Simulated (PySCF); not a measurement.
**C5H10 (cyclopentane): levels of theory compared**

Wanted: a comparison of 4 runs (HF/3-21G, HF/def2-SVP, B3LYP/6-31G*, PBE0/def2-SVP) of C5H10 (cyclopentane). Input form: a Python script.

The results are computed with PySCF 2.14.0.

### 1 The molecule

C5H10: 15 atoms, total charge 0, spin state singlet. SMILES: `C1CCCC1`. Geometry: relaxed at PBE0-D4/def2-TZVP. This is one conformer, not always the lowest.

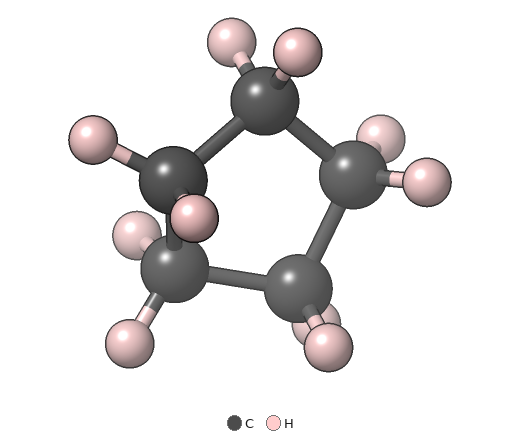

The structure, seen from a chosen angle (carbon dark grey, hydrogen pink).

### 2 Energy and forces at HF/3-21G (run 1)

Contents of run.py:

```python
import pyscf.grad
from pyscf import gto, scf

mol = gto.M(
    atom='''
C     -1.501557     1.791782     0.594224
C     -0.513684    -0.272045     2.341238
C      1.868750    -1.189318     0.991690
C      1.274507    -0.952006    -1.853009
C     -1.157986     0.644075    -2.032476
H     -3.451717     2.342712     0.987117
H     -0.327754     3.486469     0.792192
H     -1.903370    -1.803082     2.456946
H     -0.151783     0.378833     4.266416
H      3.453607     0.041744     1.488405
H      2.408248    -3.105274     1.535043
H      1.005882    -2.803258    -2.724305
H      2.838123    -0.054424    -2.857077
H     -1.068565     2.067190    -3.523753
H     -2.772738    -0.573343    -2.462691
''',
    unit='bohr',
    max_memory=1860,
    basis='3-21g',
    charge=0,
    verbose=3,
)

hf = scf.RHF(mol)
hf.conv_tol = 1e-10
hf.kernel()
if not hf.converged:
    hf = hf.newton().run(hf.mo_coeff, hf.mo_occ)

energy = hf.e_tot
print('E = %.10f Eh' % energy)
grad = hf.Gradients().kernel()
hf.analyze()
```

On the command line:

```
OMP_NUM_THREADS=1 python run.py
```

Output:

```text
converged SCF energy = -194.086714811389
[... 19 lines left out ...]
MO #10  energy= -0.768752931410987 occ= 2
[... 10 lines left out ...]
MO #21  energy= 0.252475873290772  occ= 0
[... 10 lines left out ...]
MO #32  energy= 0.450407567234215  occ= 0
[... 10 lines left out ...]
MO #43  energy= 1.08454040868089   occ= 0
[... 10 lines left out ...]
MO #54  energy= 1.37610337294914   occ= 0
[... 10 lines left out ...]
MO #65  energy= 2.8267628921544    occ= 0
[... 16 lines left out ...]
Dipole moment(X, Y, Z, Debye): -0.00081,  0.00075,  0.00123
```

It took 5.4 s on 1 thread of Intel Xeon at 2.50GHz (Skylake/Cascade Lake), shared host; peak memory 0.14 GiB.

### 3 Energy and forces at HF/def2-SVP (run 2)

Contents of job.py:

```python
import pyscf.grad
from pyscf import gto

mol = gto.M(
    atom='''
C       -0.794590       0.948170       0.314450
C       -0.271830      -0.143960       1.238930
C        0.988900      -0.629360       0.524780
C        0.674440      -0.503780      -0.980570
C       -0.612780       0.340830      -1.075540
H       -1.826570       1.239710       0.522360
H       -0.173440       1.844960       0.419210
H       -1.007220      -0.954150       1.300160
H       -0.080320       0.200470       2.257690
H        1.827570       0.022090       0.787630
H        1.274390      -1.643240       0.812310
H        0.532290      -1.483420      -1.441640
H        1.501870      -0.028800      -1.511900
H       -0.565460       1.093910      -1.864690
H       -1.467270      -0.303400      -1.303200
''',
    verbose=4,
    max_memory=1860,
    charge=0,
    spin=0,
    basis='def2-svp',
)

myscf = mol.RHF()
myscf.conv_tol = 1e-10
myscf.kernel()
if not myscf.converged:
    myscf = myscf.newton().run(myscf.mo_coeff, myscf.mo_occ)

e_tot = myscf.e_tot
print('E(%s) = %.9f' % ('HF', e_tot))
grad = myscf.Gradients().kernel()
myscf.analyze()
```

On the command line:

```
OMP_NUM_THREADS=1 python job.py
```

Output:

```text
PySCF version 2.14.0

[... 98 lines left out ...]
MO #10  energy= -0.760902201410576 occ= 2
[... 21 lines left out ...]
MO #32  energy= 0.357198884459987  occ= 0
[... 21 lines left out ...]
MO #54  energy= 0.944704138854478  occ= 0
[... 21 lines left out ...]
MO #76  energy= 2.01817860655094   occ= 0
[... 21 lines left out ...]
MO #98  energy= 2.56758874791158   occ= 0
[... 21 lines left out ...]
MO #120 energy= 3.49133594930283   occ= 0
[... 138 lines left out ...]
Dipole moment(X, Y, Z, Debye): -0.00792,  0.00597,  0.01102
```

Run time: 35 s. Hardware: 1 thread of Intel Xeon at 2.50GHz (Skylake/Cascade Lake), shared host; peak memory 0.32 GiB.

Run 3 isn't shown in full; the table further down has it.

### 4 Energy and forces at PBE0/def2-SVP (run 4)

Contents of input.py:

```python
# C1CCCC1
import pyscf.grad
from pyscf import gto, dft

system = gto.Mole()
system.atom = '''
C       -0.794590       0.948170       0.314450
C       -0.271830      -0.143960       1.238930
C        0.988900      -0.629360       0.524780
C        0.674440      -0.503780      -0.980570
C       -0.612780       0.340830      -1.075540
H       -1.826570       1.239710       0.522360
H       -0.173440       1.844960       0.419210
H       -1.007220      -0.954150       1.300160
H       -0.080320       0.200470       2.257690
H        1.827570       0.022090       0.787630
H        1.274390      -1.643240       0.812310
H        0.532290      -1.483420      -1.441640
H        1.501870      -0.028800      -1.511900
H       -0.565460       1.093910      -1.864690
H       -1.467270      -0.303400      -1.303200
'''
system.max_memory = 1860
system.verbose = 3
system.basis = 'def2-svp'
system.build()

mf = dft.RKS(system)
mf.xc = 'pbe0'
mf.grids.level = 5
mf.conv_tol = 1e-10
mf.kernel()
if not mf.converged:
    mf = mf.newton().run(mf.mo_coeff, mf.mo_occ)

e_tot = mf.e_tot
print('Final energy', e_tot)
grad = mf.Gradients().kernel()
mf.analyze()
```

On the command line:

```
OMP_NUM_THREADS=1 python input.py
```

Output:

```text
converged SCF energy = -196.173971607468
[... 24 lines left out ...]
MO #15  energy= -0.347522503572251 occ= 2
[... 20 lines left out ...]
MO #36  energy= 0.409294298657944  occ= 0
[... 20 lines left out ...]
MO #57  energy= 0.739440994547586  occ= 0
[... 20 lines left out ...]
MO #78  energy= 1.78986708716327   occ= 0
[... 20 lines left out ...]
MO #99  energy= 2.31252691751451   occ= 0
[... 20 lines left out ...]
MO #120 energy= 3.14577533931217   occ= 0
[... 16 lines left out ...]
Dipole moment(X, Y, Z, Debye): -0.00408,  0.00313,  0.00572
```

Run time: 1.7 min. Hardware: 1 thread of Intel Xeon at 2.50GHz (Skylake/Cascade Lake), shared host; peak memory 1.3 GiB.

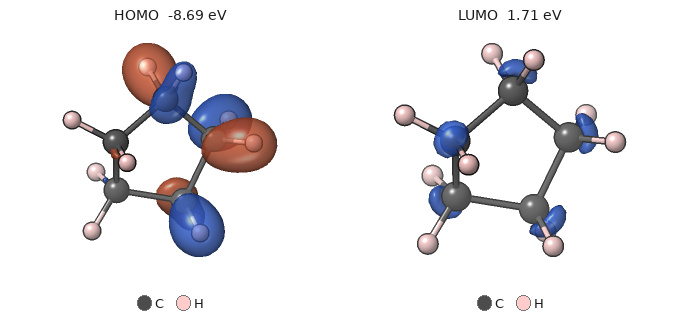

Frontier orbitals of this run, surfaces at ±0.2 Å^-3/2.

### 5 Overview of the runs

| run | level | integration grid | energy (Eh) | dipole moment (D) | HOMO energy (eV) | LUMO energy (eV) | wall time |
| --- | --- | --- | --- | --- | --- | --- | --- |
| 1 | HF/3-21G | – | -194.086715 | 0.00 | -12.07 | 6.87 | 5.4 s |
| 2 | HF/def2-SVP | – | -195.023626 | 0.01 | -12.24 | 4.61 | 35 s |
| 3 | B3LYP/6-31G* (spherical functions) | 5 | -196.553112 | 0.01 | -8.39 | 2.34 | 79 s |
| 4 | PBE0/def2-SVP | 5 | -196.173972 | 0.01 | -8.69 | 1.71 | 1.7 min |

### 6 Outcome

```
                       quantity          value
            run 4: total energy  -196.17397 Eh
           run 4: dipole moment         0.01 D
             run 4: HOMO energy       -8.69 eV
             run 4: LUMO energy        1.71 eV
           run 4: HOMO–LUMO gap       10.39 eV
run 4: largest force on an atom     0.304 eV/Å
```

What this shows: The HOMO–LUMO gap runs from 10.39 eV (PBE0/def2-SVP) to 18.94 eV (HF/3-21G). The two ends differ in method and basis. Totals of different functionals can't be ranked against each other. All runs together took 3.7 min, the longest 1.7 min.
